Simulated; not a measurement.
**C3H6OSi (SMILES C=C=C(O)[SiH3]): density, localisation and related maps**

```yaml
atoms:
  - { symbol: C, position_ang: [-2.1500, 0.6567, -0.2069] }
  - { symbol: C, position_ang: [-0.9970, 0.0711, 0.0762] }
  - { symbol: C, position_ang: [0.1810, -0.4899, 0.3405] }
  - { symbol: O, position_ang: [0.3772, -1.6043, 1.1440] }
  - { symbol: Si, position_ang: [1.7961, 0.2073, -0.3916] }
  - { symbol: H, position_ang: [-2.7574, 0.3585, -1.0826] }
  - { symbol: H, position_ang: [-2.5606, 1.4734, 0.4179] }
  - { symbol: H, position_ang: [-0.4970, -1.8958, 1.4731] }
  - { symbol: H, position_ang: [2.7303, 0.6121, 0.7177] }
  - { symbol: H, position_ang: [2.4771, -0.8456, -1.2253] }
  - { symbol: H, position_ang: [1.4654, 1.3995, -1.2425] }
```

These are results of RKS revPBE/def2-SVP, not measurements.

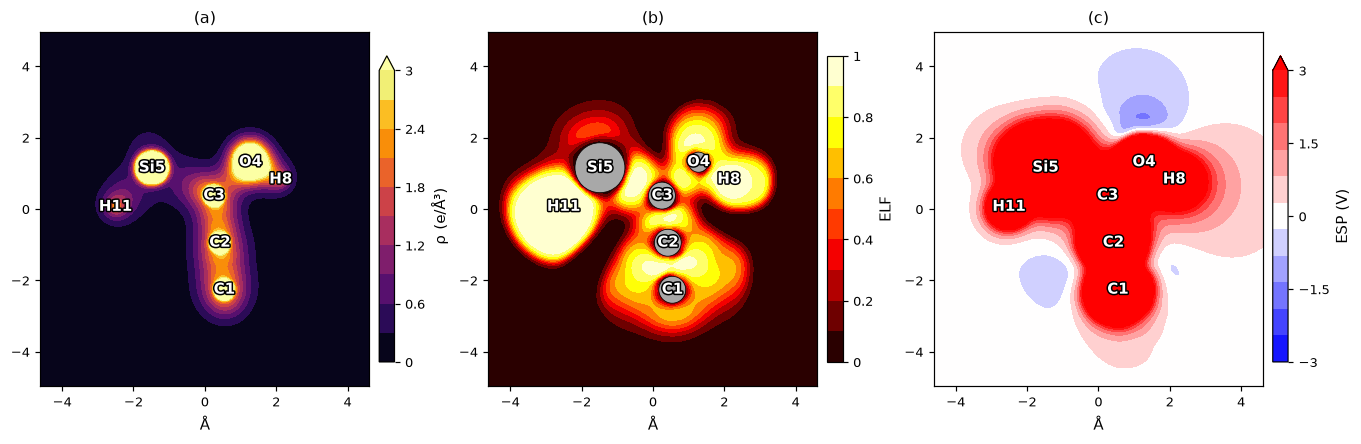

Figure 1. (a) electron density; (b) electron localisation function; (c) electrostatic potential on the plane of atoms C2, C3 and O4. Grey discs cover the atomic cores in the ELF map.

**Read the bonding off the picture.**

- The section cuts through C, O, Si and H sites.
- C–C (1.32 Å): the density is about 2.2 e/Å³ at the midpoint; the ELF peaks at about 0.90 between the atoms (a short, multiple covalent bond).
- C–O (1.39 Å): ρ at the midpoint is about 2.1 e/Å³, with its minimum of 1.8 e/Å³ about 0.5 Å from C; the ELF peaks at about 0.85 between the atoms; a polar covalent bond.
- C–Si (1.91 Å): ρ at the midpoint is about 0.9 e/Å³; the ELF peaks at about 0.95 between the atoms; localised, covalent bonding.
- O–H (0.98 Å): ρ is about 3.6 e/Å³ halfway; the ELF climbs to about 1 towards the hydrogen, as it does in any bond to H (an ordinary covalent bond to hydrogen).
- Si–H (1.50 Å): ρ at the midpoint is about 0.75 e/Å³; the ELF climbs to about 1 towards the hydrogen.
- The ELF also peaks beside O4, away from the bonds: lone-pair regions.
- In this plane, outside the dense part of the molecule, the potential is most negative (−1.4 V) near O4.

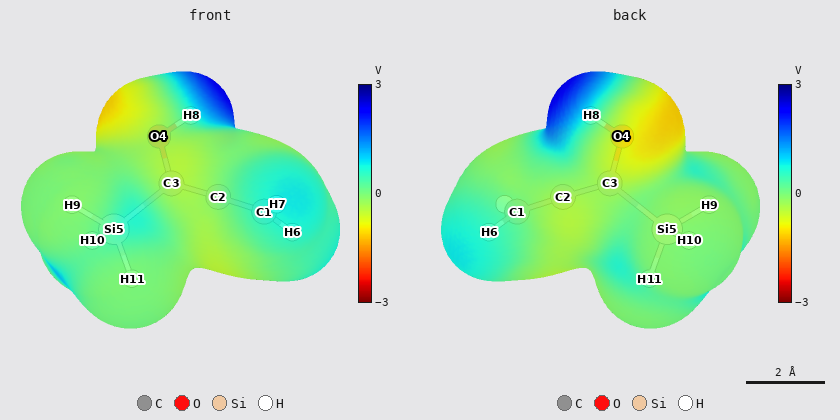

Figure 2. The electrostatic potential painted on the density surface at 0.002 e/bohr³, seen from the front and from behind; the colour scale runs from red (negative) to blue (positive).

**Where is the surface potential most negative and most positive?**

The most negative region (about −1.1 V) lies over O4, the most positive (about +2.4 V) over H8. O4 is a likely acceptor of a hydrogen bond.

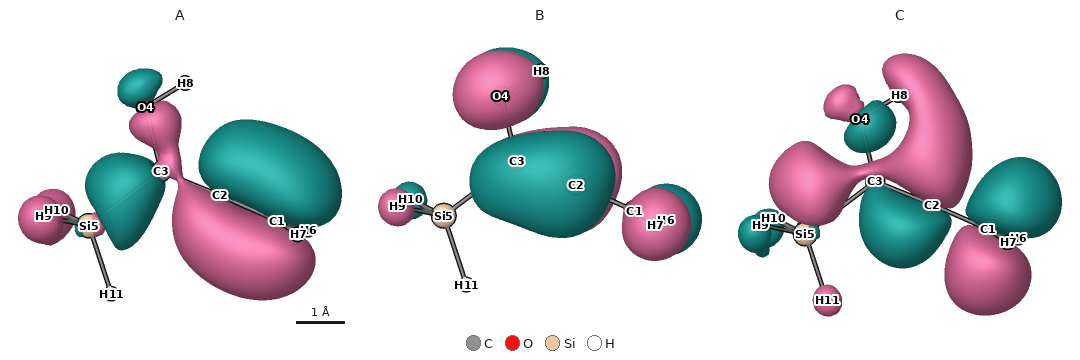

Figure 3. Three frontier orbitals at ±0.08 Å⁻³ᐟ² (teal and pink are the two phases), in no order.

**Order the three orbitals by energy and name them.**

A is the HOMO−1 (−6.55 eV). It lies mainly on C1 (about 40 %), C2 (about 30 %), C3 (about 5 %) and Si5 (about 5 %); π-bonding across C1–C2. B is the HOMO (−5.37 eV). It lies mainly on C2 (about 30 %), O4 (about 30 %), C3 (about 20 %) and C1 (about 5 %). C is the LUMO (−1.34 eV). By Hirshfeld shares it lies mainly on C1 (about 30 %), C2 (about 25 %), C3 (about 10 %), Si5 (about 10 %) and O4 (about 10 %).

**What is the HOMO–LUMO gap?**

4.03 eV between the orbital energies.

Time and hardware: the revPBE/def2-SVP relaxation behind this (11 atoms in its input) took 28 s of wall time on 2 threads of Intel Xeon 6975P-C (Granite Rapids), with a peak memory of 0.16 GiB. The command was `dft run input.yaml --threads 2 --pin off --max-ram 3072MiB --backend cpu --events-out ev --progress --plain --runs-dir out`. The host was shared with other jobs. The program was a development build.
